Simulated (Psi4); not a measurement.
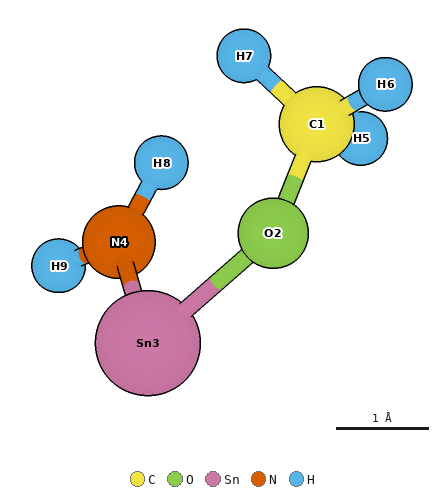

Figure 1. The structure as given in the input (ball-and-stick view, seen at a tilt; atoms are numbered from 1 in the order of the input). Sticks mark near contacts.

Run report: CH5NOSn, single-point calculation

System: CH5NOSn, SMILES C[O][Sn][NH2].
Method: TPSSh/def2-SVP, RKS, core potentials def2 (Psi4 1.11).

The geometry comes from this level: PBE0-D4/def2-TZVP.

The input (input.dat):
```
memory 1.6 GB

molecule mol {
  C      0.312100     1.250800    -0.463800
  O      1.272700     0.692500     0.383500
  Sn     1.184200    -1.094900     1.240500
  N     -0.602900    -1.616900     0.458400
  H      0.158200     0.654300    -1.374600
  H      0.643900     2.247000    -0.776000
  H     -0.664300     1.367900     0.028000
  H     -1.162300    -1.047400    -0.158300
  H     -1.053000    -2.499600     0.645100
  units angstrom
  symmetry c1
}

set globals {
  basis def2-SVP
  scf_type df
  guess sadno
}

e_tot = energy('tpssh')
```

Hardware: 1 thread of Intel Xeon (Granite Rapids), 16 GiB of memory available, shared host.

Run as:
```bash
psi4 input.dat output.dat -n 1
```

Output:
```
Psi4 1.11 release

   => Loading Basis Set <=

    Name: DEF2-SVP
    Role: ORBITAL
    Keyword: BASIS

    !!!  WARNING: ECP capability is in beta. Please check occupations closely.  !!!

         ---------------------------------------------------------
                                   SCF
                              RKS Reference
                        1 Threads,   1525 MiB Core
         ---------------------------------------------------------

  ==> Geometry <==

    Molecular point group: c1
    Full point group: C1

    Geometry (in Angstrom), charge = 0, multiplicity = 1:

       Center              X                  Y                   Z               Mass
    ------------   -----------------  -----------------  -----------------  -----------------
         C           -0.619699107945     2.012205789847    -1.386755383107    12.000000000000
         O            0.340900892055     1.453905789847    -0.539455383107    15.994914619570
         SN           0.252400892055    -0.333494210153     0.317544616893   119.902201630000
         N           -1.534699107945    -0.855494210153    -0.464555383107    14.003074004430
         H           -0.773599107945     1.415705789847    -2.297555383107     1.007825032230
         H           -0.287899107945     3.008405789847    -1.698955383107     1.007825032230
         H           -1.596099107945     2.129305789847    -0.894955383107     1.007825032230
         H           -2.094099107945    -0.285994210153    -1.081255383107     1.007825032230
         H           -1.984799107945    -1.738194210153    -0.277855383107     1.007825032230

  Running in c1 symmetry.

  Rotational constants: A =      0.23215  B =      0.10176  C =      0.07170 [cm^-1]
  Rotational constants: A =   6959.66938  B =   3050.67721  C =   2149.64398 [MHz]
  Nuclear repulsion =  196.137045423832916

  Charge       = 0
  Multiplicity = 1
  Electrons    = 48
  Nalpha       = 24
  Nbeta        = 24

  ==> Algorithm <==

  SCF Algorithm Type is DF.
  DIIS enabled.
  MOM disabled.
  Fractional occupation disabled.
  Guess Type is SADNO.
  Energy threshold   = 1.00e-06
  Density threshold  = 1.00e-06
  Integral threshold = 1.00e-12

  ==> Primary Basis <==

  Basis Set: DEF2-SVP
    Blend: DEF2-SVP
    Number of shells: 43
    Number of basis functions: 93
    Number of Cartesian functions: 98
    Spherical Harmonics?: true
    Max angular momentum: 2

  Core potential: DEF2-SVP
    Number of shells: 4
    Number of ECP primitives: 18
    Number of ECP core electrons: 28
    Max angular momentum: 3

  ==> DFT Potential <==

   => LibXC <=

    Version 7.1.2

   => Composite Functional: TPSSH <=

    TPSSh Hyb-GGA Exchange-Correlation Functional

    Deriv               =              1
    GGA                 =           TRUE
    Meta                =           TRUE

    Exchange Hybrid     =           TRUE
    MP2 Hybrid          =          FALSE

   => Exchange Functionals <=

    0.9000   Tao, Perdew, Staroverov & Scuseria

   => Exact (HF) Exchange <=

    0.1000               HF

   => Correlation Functionals <=

    1.0000   Tao, Perdew, Staroverov & Scuseria

   => LibXC Density Thresholds  <==

    XC_HYB_MGGA_XC_TPSSH:  1.00E-15

   => Molecular Quadrature <=

    Radial Scheme          =       TREUTLER
    Pruning Scheme         =           NONE
    Nuclear Scheme         =       TREUTLER

    Blocking Scheme        =         OCTREE
    BS radius alpha        =              1
    Pruning alpha          =              1
    Radial Points          =             75
    Spherical Points       =            302
    Total Points           =         193537
    Total Blocks           =           1494
    Max Points             =            256
    Max Functions          =             92
    Weights Tolerance      =       1.00E-15

   => Loading Basis Set <=

    Name: (DEF2-SVP AUX)
    Role: JKFIT
    Keyword: DF_BASIS_SCF

  ==> Integral Setup <==

  DFHelper Memory: AOs need 0.039 GiB; user supplied 0.085 GiB.
  SCF_SUBTYPE=INCORE selected. In-core MEM_DF algorithm will be used.
  Using in-core AOs.

  ==> MemDFJK: Density-Fitted J/K Matrices <==

    J tasked:                   Yes
    K tasked:                   Yes
    wK tasked:                   No
    Memory [MiB]:                86
    Algorithm:                 Core
    Schwarz Cutoff:           1E-12
    Mask sparsity (%):       0.8556
    Fitting Condition:        1E-10

   => Auxiliary Basis Set <=

  Basis Set: (DEF2-SVP AUX)
    Blend: DEF2-UNIVERSAL-JKFIT
    Number of shells: 151
    Number of basis functions: 537
    Number of Cartesian functions: 684
    Spherical Harmonics?: true
    Max angular momentum: 5

  Cached 100.0% of DFT collocation blocks in 1.033 [GiB].

  Minimum eigenvalue in the overlap matrix is 1.1389617349E-02.
  Reciprocal condition number of the overlap matrix is 2.1429987836E-03.
    Using symmetric orthogonalization.

  ==> Pre-Iterations <==

   -------------------------------------------------------
    Irrep   Nso     Nmo     Nalpha   Nbeta   Ndocc  Nsocc
   -------------------------------------------------------
     A         93      93      24      24      24       0
   -------------------------------------------------------
    Total      93      93      24      24      24       0
   -------------------------------------------------------

  ==> Iterations <==

                           Total Energy        Delta E     RMS |[F,P]|

   @DF-RKS iter   1:  -383.65003183634985   -3.83650e+02   1.77458e-02 DIIS/ADIIS
   @DF-RKS iter   2:  -384.27424730829767   -6.24215e-01   1.55492e-02 DIIS/ADIIS
   @DF-RKS iter   3:  -384.57823819191697   -3.03991e-01   1.30912e-02 DIIS/ADIIS
   @DF-RKS iter   4:  -385.17219503576979   -5.93957e-01   2.77802e-03 DIIS/ADIIS
   @DF-RKS iter   5:  -385.16771259450832    4.48244e-03   2.91909e-03 DIIS/ADIIS
   @DF-RKS iter   6:  -385.20569563007132   -3.79830e-02   6.36296e-04 DIIS/ADIIS
   @DF-RKS iter   7:  -385.20738096092680   -1.68533e-03   1.51863e-04 DIIS/ADIIS
   @DF-RKS iter   8:  -385.20748786120146   -1.06900e-04   2.50938e-05 DIIS
   @DF-RKS iter   9:  -385.20748999488484   -2.13368e-06   4.43219e-06 DIIS
   @DF-RKS iter  10:  -385.20749010241593   -1.07531e-07   7.37976e-07 DIIS
  Energy and wave function converged.

  ==> Post-Iterations <==

   Electrons on quadrature grid:
      Ntotal   =   47.9999643422 ; deviation = -3.566e-05

    Orbital Energies [Eh]
    ---------------------

    Doubly Occupied:

       1A    -19.027715     2A    -14.239158     3A    -10.158520
       4A     -5.004950     5A     -3.362647     6A     -3.358519
       7A     -3.353660     8A     -0.984679     9A     -0.970138
      10A     -0.966542    11A     -0.962369    12A     -0.959395
      13A     -0.911386    14A     -0.786207    15A     -0.626996
      16A     -0.471597    17A     -0.455041    18A     -0.410379
      19A     -0.398942    20A     -0.388864    21A     -0.257987
      22A     -0.250513    23A     -0.237057    24A     -0.228756

    Virtual:

      25A     -0.061894    26A      0.001358    27A      0.032299
      28A      0.089046    29A      0.110119    30A      0.137011
      31A      0.143620    32A      0.155612    33A      0.180721
      34A      0.211033    35A      0.244592    36A      0.283473
      37A      0.288693    38A      0.358062    39A      0.381357
      40A      0.385761    41A      0.470070    42A      0.491194
      43A      0.506218    44A      0.553263    45A      0.615247
      46A      0.644987    47A      0.660500    48A      0.666923
      49A      0.677864    50A      0.708386    51A      0.803036
      52A      0.805061    53A      0.904984    54A      0.947318
      55A      1.010184    56A      1.036213    57A      1.039122
      58A      1.192019    59A      1.288690    60A      1.303285
      61A      1.494281    62A      1.547775    63A      1.556794
      64A      1.600141    65A      1.733093    66A      1.758892
      67A      1.801894    68A      1.816734    69A      1.871851
      70A      1.881309    71A      1.912757    72A      2.140091
      73A      2.162539    74A      2.260102    75A      2.342255
      76A      2.361913    77A      2.464941    78A      2.597924
      79A      2.661743    80A      2.681913    81A      2.691343
      82A      2.743365    83A      2.862188    84A      2.942526
      85A      3.080164    86A      3.084704    87A      3.149476
      88A      3.368395    89A      3.383197    90A     14.415611
      91A     14.985430    92A     15.324598    93A     51.919186

    Final Occupation by Irrep:
              A
    DOCC [    24 ]
    NA   [    24 ]
    NB   [    24 ]

  @DF-RKS Final Energy:  -385.20749010241593

   => Energetics <=

    Nuclear Repulsion Energy =            196.1370454238329160
    One-Electron Energy =                -999.9134165075030296
    Two-Electron Energy =                 455.5059147627993639
    DFT Exchange-Correlation Energy =     -36.9370337815451606
    Empirical Dispersion Energy =           0.0000000000000000
    VV10 Nonlocal Energy =                  0.0000000000000000
    Total Energy =                       -385.2074901024159317

Computation Completed

Properties will be evaluated at   0.000000,   0.000000,   0.000000 [a0]

Properties computed using the SCF density matrix

 Multipole Moments:

 ------------------------------------------------------------------------------------
     Multipole            Electronic (a.u.)      Nuclear  (a.u.)        Total (a.u.)
 ------------------------------------------------------------------------------------

 L = 1.  Multiply by 2.5417464519 to convert [e a0] to [Debye]
 Dipole X            :         23.7491001          -24.4106453           -0.6615452
 Dipole Y            :        -28.6850613           28.1727512           -0.5123101
 Dipole Z            :         28.5082749          -28.6343744           -0.1260995
 Magnitude           :                                                    0.8461706

 ------------------------------------------------------------------------------------

	total time  =          9 seconds =       0.15 minutes

    Psi4 run time: 0:00:08.51
```

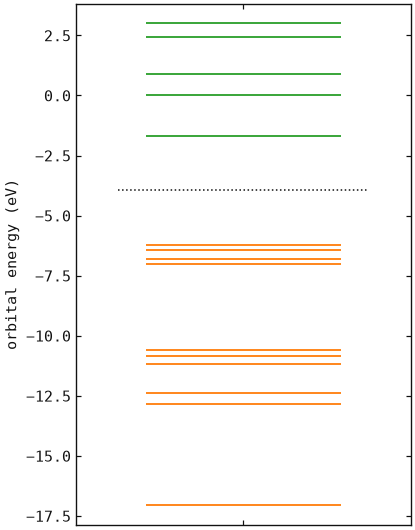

Figure 2. Orbital energies near the frontier; the dotted line parts filled from empty levels, and levels within 0.02 eV of each other stand side by side. Highest filled −6.22 eV, lowest empty −1.68 eV, 4.54 eV apart.

Results in brief:

```csv
quantity,value
outcome,converged
total energy,−385.207490 hartree
basis functions,93
HOMO,−6.22 eV
LUMO,−1.68 eV
dipole moment,2.15 D
wall time,9.6 s
peak memory,1.3 GiB
```
